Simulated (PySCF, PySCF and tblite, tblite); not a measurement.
**C₃H₈O₃SSi: a path driven as rotation about a bond, and NMR exchange**

Aim: the barrier and rate of rotation about a bond in C₃H₈O₃SSi (`C[S@@](=O)CC(=O)O[SiH3]`), and what it does to NMR lines.

Programs: PySCF 2.14.0 with density-fitted response routines of our own, and tblite 0.8.0. All values are computed, except where a source is named. Atoms count from 0 throughout.

## Step 1: The molecule as given

16 atoms, charge 0, multiplicity 1; geometry from: force field or distance geometry start.

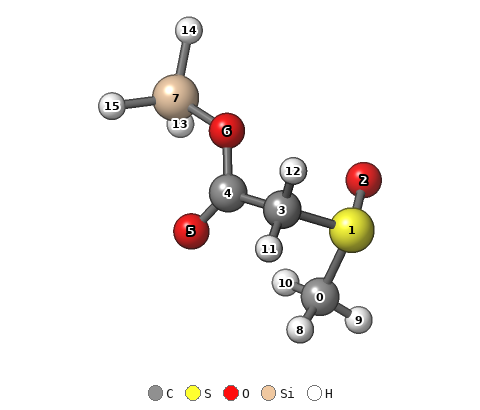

The starting geometry (carbon grey, sulfur yellow, oxygen red, silicon light orange, hydrogen white), atoms numbered.

## Step 2: GFN2-xTB relaxation, start minimum

Job settings and geometry (Å):

```
{"job": {"xc": "GFN2-xTB", "basis": "xTB", "kind": "relax"}, "charge": 0, "multiplicity": 1}
C     -2.235100     1.026100     0.791900
S     -2.079800    -0.592600     0.012000
O     -1.686500    -0.399800    -1.411500
C     -0.614800    -1.145000     0.920300
C      0.589900    -0.287200     0.704200
O      0.835400     0.705000     1.371600
O      1.334800    -0.751400    -0.336500
Si     2.683100     0.025800    -0.901500
H     -2.276000     0.919100     1.880400
H     -3.182800     1.474700     0.449900
H     -1.419500     1.676900     0.499300
H     -0.842500    -1.179400     2.001500
H     -0.397200    -2.180600     0.639400
H      2.345100     1.394200    -1.355300
H      3.215900    -0.730900    -2.056800
H      3.722300     0.054200     0.156800
```

Run with:

```
> OMP_NUM_THREADS=1 python ens_run.py task.json out
```

This one command runs the whole study; its stages follow in the order run.

What it wrote:

```text
step      E/eV     max force
  0    -754.08648    2.132
  1    -754.23148    1.555
  2    -754.27479    0.766
  3    -754.29638    0.447
  4    -754.31157    0.343
  5    -754.32199    0.301
  6    -754.33022    0.256
  7    -754.33977    0.265
  8    -754.34708    0.217
  9    -754.35259    0.155
 10    -754.35661    0.150
 11    -754.36039    0.188
 12    -754.36347    0.155
 13    -754.36523    0.086
 14    -754.36622    0.075
 15    -754.36704    0.078
 16    -754.36787    0.084
 17    -754.36860    0.073
 18    -754.36919    0.061
 19    -754.36972    0.051
 20    -754.37033    0.061
 21    -754.37105    0.066
 22    -754.37182    0.068
 23    -754.37263    0.086
 24    -754.37351    0.087
 25    -754.37446    0.093
 26    -754.37537    0.081
 27    -754.37614    0.071
 28    -754.37680    0.070
 29    -754.37743    0.073
 30    -754.37799    0.082
 31    -754.37841    0.058
 32    -754.37871    0.050
 33    -754.37902    0.047
 34    -754.37945    0.076
 35    -754.38010    0.106
 36    -754.38101    0.110
 37    -754.38212    0.096
 38    -754.38344    0.100
 39    -754.38490    0.113
 40    -754.38645    0.136
 41    -754.38840    0.138
 42    -754.39069    0.127
 43    -754.39276    0.108
 44    -754.39249    0.204
 45    -754.39419    0.095
 46    -754.39488    0.074
 47    -754.39554    0.058
 48    -754.39662    0.074
 49    -754.39733    0.075
 50    -754.39803    0.061
 51    -754.39850    0.057
 52    -754.39896    0.050
 53    -754.39946    0.063
 54    -754.39996    0.085
 55    -754.40050    0.068
 56    -754.40099    0.048
 57    -754.40148    0.041
 58    -754.40201    0.050
 59    -754.40243    0.050
 60    -754.40271    0.042
 61    -754.40291    0.041
 62    -754.40313    0.041
 63    -754.40347    0.071
 64    -754.40388    0.084
 65    -754.40426    0.063
 66    -754.40449    0.036
 67    -754.40462    0.026
 68    -754.40470    0.023
 69    -754.40480    0.025
 70    -754.40491    0.021
 71    -754.40505    0.030
 72    -754.40518    0.031
 73    -754.40527    0.023
 74    -754.40532    0.021
 75    -754.40537    0.015
 76    -754.40544    0.024
 77    -754.40554    0.031
 78    -754.40564    0.025
 79    -754.40572    0.024
 80    -754.40579    0.026
 81    -754.40588    0.026
 82    -754.40598    0.028
 83    -754.40606    0.019
 84    -754.40611    0.018
 85    -754.40615    0.019
 86    -754.40622    0.029
 87    -754.40633    0.036
 88    -754.40647    0.029
 89    -754.40656    0.019
 90    -754.40660    0.018
 91    -754.40663    0.017
 92    -754.40667    0.017
 93    -754.40675    0.024
 94    -754.40685    0.034
 95    -754.40694    0.033
 96    -754.40701    0.022
 97    -754.40707    0.017
 98    -754.40712    0.017
 99    -754.40716    0.015
100    -754.40718    0.011
101    -754.40720    0.010
102    -754.40722    0.009
103    -754.40724    0.012
104    -754.40725    0.012
105    -754.40727    0.012
106    -754.40728    0.009
107    -754.40729    0.005
108    -754.40729    0.005
109    -754.40730    0.006
110    -754.40730    0.007
111    -754.40731    0.007
112    -754.40732    0.013
113    -754.40734    0.013
114    -754.40735    0.011
115    -754.40737    0.009
116    -754.40738    0.011
117    -754.40740    0.013
118    -754.40741    0.010
119    -754.40742    0.007
120    -754.40743    0.006
121    -754.40743    0.007
122    -754.40744    0.005
123    -754.40744    0.005
124    -754.40745    0.005
125    -754.40745    0.005
126    -754.40745    0.005
127    -754.40745    0.003
```

Gain 0.321 eV; displacement 0.33 Å root mean square.

## Step 3: Relaxed scan, rotation

Job settings and geometry (Å):

```
{"job": {"xc": "GFN2-xTB", "basis": "xTB", "coordinate": [["t", [3, 4, 6, 7], 0.5], ["t", [5, 4, 6, 7], 0.5]], "kind": "drive"}, "charge": 0, "multiplicity": 1}
C     -2.196517     1.013320     0.834536
S     -1.931198    -0.530386    -0.130717
O     -1.295108    -0.132888    -1.379587
C     -0.562269    -1.206647     0.985119
C      0.636224    -0.353827     0.728901
O      0.841388     0.694947     1.289816
O      1.402905    -0.827048    -0.227776
Si     2.587395     0.072926    -0.976568
H     -2.735427     0.756218     1.739548
H     -2.794233     1.677920     0.219343
H     -1.244099     1.478665     1.069240
H     -0.920884    -1.136307     2.007014
H     -0.393083    -2.235501     0.678720
H      1.977227     1.262996    -1.550899
H      3.013233    -0.936392    -1.933678
H      3.606847     0.410949     0.012775
```

What it wrote:

```text
point  coordinate     E/eV
  0     91.500     -754.39379
  1    106.300     -754.35585
  2    121.100     -754.29828
  3    136.200     -754.24209
  4    151.300     -754.18953
  5    166.500     -754.15724
  6    181.700     -754.14912
  7    196.900     -754.15952
  8    212.000     -754.18546
  9    227.000     -754.22966
 10    241.900     -754.26385
 11    256.800     -754.28307
```

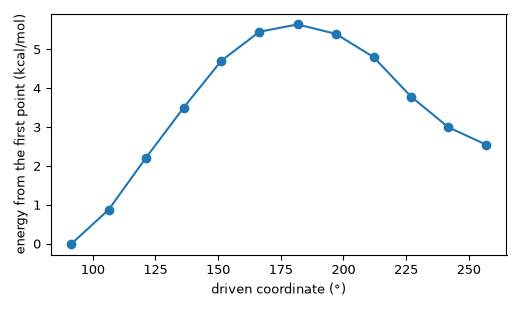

Energy along the scan.

## Step 4: Nudged elastic band, leg 1

Changed since step 3:

```diff
@@ -1,2 +1,2 @@
-{"job": {"xc": "GFN2-xTB", "basis": "xTB", "coordinate": [["t", [3, 4, 6, 7], 0.5], ["t", [5, 4, 6, 7], 0.5]], "kind": "drive"}, "charge": 0, "multiplicity": 1}
+{"job": {"xc": "GFN2-xTB", "basis": "xTB", "kind": "neb"}, "charge": 0, "multiplicity": 1}
 C     -2.196517     1.013320     0.834536
```

What it wrote:

```text
image   E - E0 / eV
  0       0.0000
  1       0.0380
  2       0.1678
  3       0.2484
  4       0.1527
  5       0.0932
  6       0.0367
```

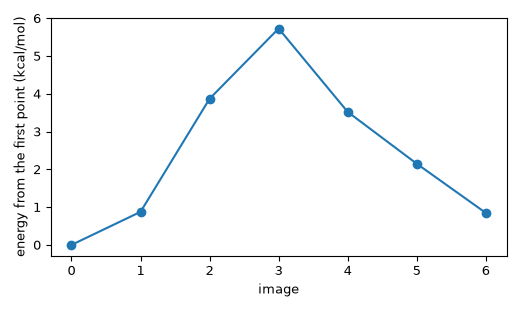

Energy along the band.

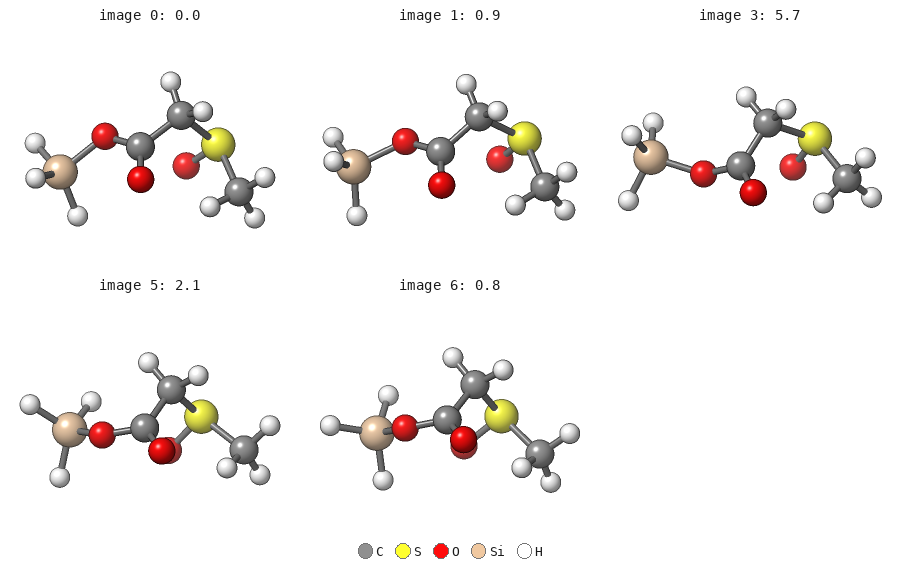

Images along the band, with energies in kcal/mol.

## Step 5: Saddle search, leg 1

Job settings and geometry (Å):

```
{"job": {"xc": "GFN2-xTB", "basis": "xTB", "kind": "saddle"}, "charge": 0, "multiplicity": 1}
C     -2.508311     0.754545     0.738835
S     -1.903975    -0.632636    -0.307191
O     -1.577372    -0.070119    -1.609444
C     -0.264941    -0.885926     0.607177
C      0.569055     0.349656     0.487190
O      0.441732     1.289976     1.227892
O      1.398115     0.377788    -0.537209
Si     2.763156    -0.237298    -1.181852
H     -2.816963     0.345697     1.694497
H     -3.358546     1.189386     0.223674
H     -1.735950     1.504237     0.876810
H     -0.532769    -1.076363     1.642536
H      0.209132    -1.746451     0.142186
H      3.276423     0.876489    -1.961629
H      2.422429    -1.411418    -1.983128
H      3.618784    -0.627564    -0.060345
```

What it wrote:

```text
step      E/eV     max force
  0    -754.15907   0.0360
  1    -754.15511   0.0654
  2    -754.15323   0.1518
  3    -754.15478   0.0370
  4    -754.15482   0.0528
  5    -754.15597   0.0487
  6    -754.15814   0.0511
  7    -754.16007   0.0867
  8    -754.16224   0.1022
  9    -754.16488   0.1231
 10    -754.16693   0.1330
 11    -754.16987   0.0803
 12    -754.17211   0.1191
 13    -754.17442   0.0817
 14    -754.17557   0.1199
 15    -754.17606   0.1312
 16    -754.17776   0.0532
 17    -754.17802   0.0234
 18    -754.17802   0.0390
 19    -754.17811   0.0035
lowest wavenumbers (cm-1): -74.0 29.5 64.3 87.5 108.7 136.5
```

Point group C1; 1 imaginary mode, 74i cm⁻¹, carried by O6, Si7, O5, H14. Steps downhill from it reached both ends.

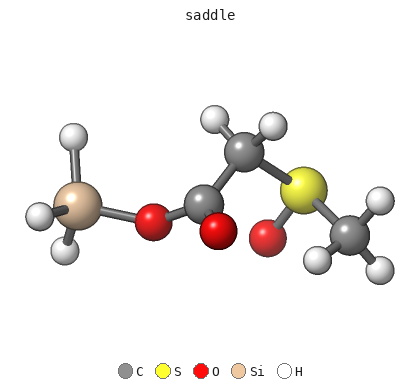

The saddle point.

## Step 6: Shieldings, start: BHandHLYP/pcSseg-1

Job settings and geometry (Å):

```
{"job": {"kind": "nmr", "xc": "BHandHLYP", "basis": "pcSseg-1", "pop": false}, "charge": 0, "multiplicity": 1}
C     -2.196517     1.013320     0.834536
S     -1.931198    -0.530386    -0.130717
O     -1.295108    -0.132888    -1.379587
C     -0.562269    -1.206647     0.985119
C      0.636224    -0.353827     0.728901
O      0.841388     0.694947     1.289816
O      1.402905    -0.827048    -0.227776
Si     2.587395     0.072926    -0.976568
H     -2.735427     0.756218     1.739548
H     -2.794233     1.677920     0.219343
H     -1.244099     1.478665     1.069240
H     -0.920884    -1.136307     2.007014
H     -0.393083    -2.235501     0.678720
H      1.977227     1.262996    -1.550899
H      3.013233    -0.936392    -1.933678
H      3.606847     0.410949     0.012775
```

What it wrote:

```text
coarse grid: 14728 points
cycle   1  E = -1031.8703209592  dE =  1.596e+00  |g| = 1.218e+00  |ddm| = 3.699e+00
cycle   2  E = -1031.5089690294  dE =  3.614e-01  |g| = 1.861e+00  |ddm| = 2.775e+00
cycle   3  E = -1032.1466193735  dE = -6.377e-01  |g| = 2.096e-01  |ddm| = 2.022e+00
cycle   4  E = -1032.1539654427  dE = -7.346e-03  |g| = 8.769e-02  |ddm| = 2.300e-01
cycle   5  E = -1032.1553468117  dE = -1.381e-03  |g| = 1.425e-02  |ddm| = 7.677e-02
cycle   6  E = -1032.1553887099  dE = -4.190e-05  |g| = 4.880e-03  |ddm| = 1.624e-02
cycle   7  E = -1032.1553950102  dE = -6.300e-06  |g| = 2.029e-03  |ddm| = 5.686e-03
final grid: 133896 points
cycle   8  E = -1032.2122297971  dE = -1.352e-05  |g| = 3.625e-03  |ddm| = 1.167e-02
cycle   9  E = -1032.2122281314  dE =  1.666e-06  |g| = 4.888e-03  |ddm| = 5.539e-03
cycle  10  E = -1032.2122325586  dE = -4.427e-06  |g| = 5.282e-04  |ddm| = 3.209e-03
cycle  11  E = -1032.2122326112  dE = -5.259e-08  |g| = 1.581e-04  |ddm| = 4.378e-04
cycle  12  E = -1032.2122326172  dE = -6.046e-09  |g| = 5.331e-05  |ddm| = 1.796e-04
cycle  13  E = -1032.2122326179  dE = -7.151e-10  |g| = 1.871e-05  |ddm| = 7.799e-05
converged SCF energy = -1032.2122326179

GIAO shielding tensors (ppm)
atom      isotropic    diamagn.    paramagn.     s11        s22        s33       span
  0 C      144.605     254.068    -109.463    107.664    141.090    185.060     77.396
  1 S      178.499    1052.522    -874.023      7.376    104.153    423.969    416.593
  2 O      283.656     403.402    -119.746     65.149    293.560    492.258    427.109
  3 C      126.299     255.503    -129.204    104.719    133.994    140.183     35.464
  4 C        8.089     251.081    -242.991    -93.756     36.663     81.361    175.117
  5 O     -122.267     404.442    -526.708   -410.653   -231.992    275.845    686.498
  6 O      141.318     402.119    -260.801    -14.861    212.709    226.106    240.967
  7 Si     398.127     879.074    -480.947    370.902    380.053    443.425     72.523
  8 H       30.471      29.900       0.571     26.696     27.745     36.972     10.276
  9 H       29.556      29.525       0.031     26.631     27.034     35.002      8.371
 10 H       27.564      32.555      -4.992     22.699     28.568     31.424      8.725
 11 H       29.495      31.950      -2.456     26.785     27.460     34.239      7.454
 12 H       28.084      31.431      -3.347     24.839     27.970     31.443      6.604
 13 H       27.105      30.624      -3.519     23.374     26.643     31.299      7.926
 14 H       27.536      29.720      -2.184     23.948     26.087     32.572      8.624
 15 H       27.101      29.252      -2.151     23.756     25.437     32.110      8.354
```

Run time: 20 s. Hardware: 1 thread of Arm Neoverse V2, shared host; peak memory 0.91 GiB.

This run: HOMO -8.23 eV, LUMO 0.33 eV; dipole 2.45 D.

## Step 7: Shieldings, saddle of leg 1: BHandHLYP/pcSseg-1

Job settings and geometry (Å):

```
{"job": {"kind": "nmr", "xc": "BHandHLYP", "basis": "pcSseg-1", "pop": false}, "charge": 0, "multiplicity": 1}
C     -2.467687     0.809213     0.757285
S     -1.906776    -0.452497    -0.459809
O     -1.444914     0.268432    -1.636228
C     -0.364908    -0.979096     0.502484
C      0.583499     0.176176     0.571313
O      0.582393     0.977946     1.468243
O      1.353669     0.294341    -0.493064
Si     2.764418    -0.189605    -1.146971
H     -2.892745     0.286319     1.606829
H     -3.228932     1.407925     0.267553
H     -1.643168     1.441168     1.070072
H     -0.708033    -1.281347     1.487426
H      0.058580    -1.811003    -0.054877
H      2.684240     0.422777    -2.459240
H      2.770170    -1.656577    -1.174704
H      3.860193     0.285829    -0.306310
```

What it wrote:

```text
coarse grid: 14728 points
cycle   1  E = -1031.8443804761  dE =  1.613e+00  |g| = 1.238e+00  |ddm| = 3.695e+00
cycle   2  E = -1031.4480853616  dE =  3.963e-01  |g| = 1.923e+00  |ddm| = 2.820e+00
cycle   3  E = -1032.1322008530  dE = -6.841e-01  |g| = 2.073e-01  |ddm| = 2.058e+00
cycle   4  E = -1032.1392932040  dE = -7.092e-03  |g| = 9.122e-02  |ddm| = 2.274e-01
cycle   5  E = -1032.1407967768  dE = -1.504e-03  |g| = 1.588e-02  |ddm| = 8.122e-02
cycle   6  E = -1032.1408448300  dE = -4.805e-05  |g| = 6.133e-03  |ddm| = 1.732e-02
cycle   7  E = -1032.1408538481  dE = -9.018e-06  |g| = 2.706e-03  |ddm| = 7.010e-03
final grid: 133896 points
cycle   8  E = -1032.1981928076  dE = -1.313e-05  |g| = 4.252e-03  |ddm| = 1.192e-02
cycle   9  E = -1032.1981894911  dE =  3.317e-06  |g| = 6.246e-03  |ddm| = 6.697e-03
cycle  10  E = -1032.1981964554  dE = -6.964e-06  |g| = 3.941e-04  |ddm| = 3.833e-03
cycle  11  E = -1032.1981964902  dE = -3.478e-08  |g| = 1.567e-04  |ddm| = 4.164e-04
cycle  12  E = -1032.1981964973  dE = -7.071e-09  |g| = 5.023e-05  |ddm| = 2.093e-04
cycle  13  E = -1032.1981964980  dE = -7.626e-10  |g| = 1.635e-05  |ddm| = 8.779e-05
converged SCF energy = -1032.1981964980

GIAO shielding tensors (ppm)
atom      isotropic    diamagn.    paramagn.     s11        s22        s33       span
  0 C      144.849     253.543    -108.694    109.222    140.137    185.187     75.965
  1 S      179.836    1052.183    -872.348     -0.281    102.587    437.200    437.481
  2 O      274.588     401.642    -127.054     53.080    284.152    486.534    433.454
  3 C      126.453     255.818    -129.366    107.395    132.240    139.723     32.328
  4 C       13.766     248.306    -234.540    -99.135     61.909     78.525    177.660
  5 O     -170.376     402.930    -573.306   -502.672   -274.261    265.806    768.477
  6 O      160.579     406.009    -245.430     33.162    172.733    275.842    242.680
  7 Si     404.457     878.926    -474.469    373.690    385.538    454.144     80.454
  8 H       30.448      29.874       0.575     26.599     27.785     36.961     10.362
  9 H       29.494      28.608       0.886     26.511     27.063     34.908      8.398
 10 H       28.066      31.916      -3.850     23.694     28.999     31.506      7.811
 11 H       29.563      32.551      -2.988     26.998     27.516     34.176      7.177
 12 H       28.424      32.891      -4.467     25.010     29.061     31.200      6.190
 13 H       27.077      29.636      -2.559     23.550     25.759     31.922      8.372
 14 H       27.021      29.817      -2.796     23.500     26.334     31.230      7.731
 15 H       26.983      28.888      -1.905     23.567     25.359     32.023      8.456
```

Wall time 20 s (1 thread of Arm Neoverse V2, shared host); peak memory 0.87 GiB.

In short: HOMO -8.18 eV, LUMO 0.28 eV; dipole 3.34 D.

## Step 8: Shieldings, end: BHandHLYP/pcSseg-1

Job settings and geometry (Å):

```
{"job": {"kind": "nmr", "xc": "BHandHLYP", "basis": "pcSseg-1", "pop": false}, "charge": 0, "multiplicity": 1}
C     -2.259904     0.759239     0.500554
S     -1.361627    -0.665622    -0.233348
O     -0.532841    -0.128458    -1.318186
C     -0.174654    -0.925223     1.183306
C      0.705492     0.298298     1.247719
O      0.449537     1.216783     1.985800
O      1.733257     0.303757     0.443986
Si     2.131910    -0.167420    -1.090937
H     -2.956310     0.367151     1.233731
H     -2.801385     1.245959    -0.304240
H     -1.571088     1.458438     0.963634
H     -0.760037    -1.044808     2.090420
H      0.395166    -1.821059     0.949389
H      1.710621     0.865002    -2.016517
H      1.672356    -1.523271    -1.374632
H      3.580061    -0.180854    -0.893748
```

What it wrote:

```text
coarse grid: 14728 points
cycle   1  E = -1031.8630985005  dE =  1.648e+00  |g| = 1.221e+00  |ddm| = 3.692e+00
cycle   2  E = -1031.5344387143  dE =  3.287e-01  |g| = 1.825e+00  |ddm| = 2.480e+00
cycle   3  E = -1032.1422871366  dE = -6.078e-01  |g| = 1.808e-01  |ddm| = 1.734e+00
cycle   4  E = -1032.1475223174  dE = -5.235e-03  |g| = 8.681e-02  |ddm| = 1.915e-01
cycle   5  E = -1032.1488712489  dE = -1.349e-03  |g| = 1.309e-02  |ddm| = 7.017e-02
cycle   6  E = -1032.1489100289  dE = -3.878e-05  |g| = 4.596e-03  |ddm| = 1.555e-02
cycle   7  E = -1032.1489159270  dE = -5.898e-06  |g| = 1.175e-03  |ddm| = 5.597e-03
final grid: 133896 points
cycle   8  E = -1032.2066327109  dE = -1.553e-05  |g| = 3.214e-03  |ddm| = 1.354e-02
cycle   9  E = -1032.2066322415  dE =  4.695e-07  |g| = 3.648e-03  |ddm| = 5.249e-03
cycle  10  E = -1032.2066349528  dE = -2.711e-06  |g| = 5.614e-04  |ddm| = 3.292e-03
cycle  11  E = -1032.2066350086  dE = -5.583e-08  |g| = 1.547e-04  |ddm| = 5.616e-04
cycle  12  E = -1032.2066350145  dE = -5.901e-09  |g| = 5.500e-05  |ddm| = 1.830e-04
cycle  13  E = -1032.2066350152  dE = -6.885e-10  |g| = 1.703e-05  |ddm| = 6.272e-05
converged SCF energy = -1032.2066350152

GIAO shielding tensors (ppm)
atom      isotropic    diamagn.    paramagn.     s11        s22        s33       span
  0 C      145.226     254.359    -109.133    109.100    140.620    185.958     76.858
  1 S      190.312    1054.195    -863.883     36.632     97.017    437.288    400.656
  2 O      297.947     404.197    -106.251    100.888    295.773    497.179    396.292
  3 C      129.816     258.013    -128.197    109.239    138.129    142.080     32.841
  4 C       14.505     249.155    -234.650    -92.398     54.698     81.215    173.613
  5 O     -166.048     402.354    -568.403   -499.441   -254.876    256.172    755.612
  6 O      142.437     402.067    -259.630    -30.103    207.574    249.840    279.943
  7 Si     402.261     877.538    -475.278    367.763    389.752    449.267     81.503
  8 H       30.371      29.981       0.391     26.519     27.370     37.226     10.707
  9 H       29.396      29.924      -0.528     26.281     26.982     34.924      8.643
 10 H       27.831      32.212      -4.381     23.220     28.891     31.380      8.159
 11 H       29.329      32.192      -2.863     26.292     27.216     34.478      8.187
 12 H       28.027      32.640      -4.613     25.522     27.578     30.980      5.458
 13 H       27.064      30.297      -3.234     23.216     26.409     31.566      8.350
 14 H       27.129      30.675      -3.545     23.831     27.254     30.302      6.471
 15 H       27.392      28.725      -1.333     23.684     25.853     32.639      8.955
```

Run time: 20 s. Hardware: 1 thread of Arm Neoverse V2, shared host; peak memory 0.91 GiB.

Key values: HOMO -8.65 eV, LUMO 0.33 eV; dipole 3.90 D.

(Continued in part 2 of 2.)
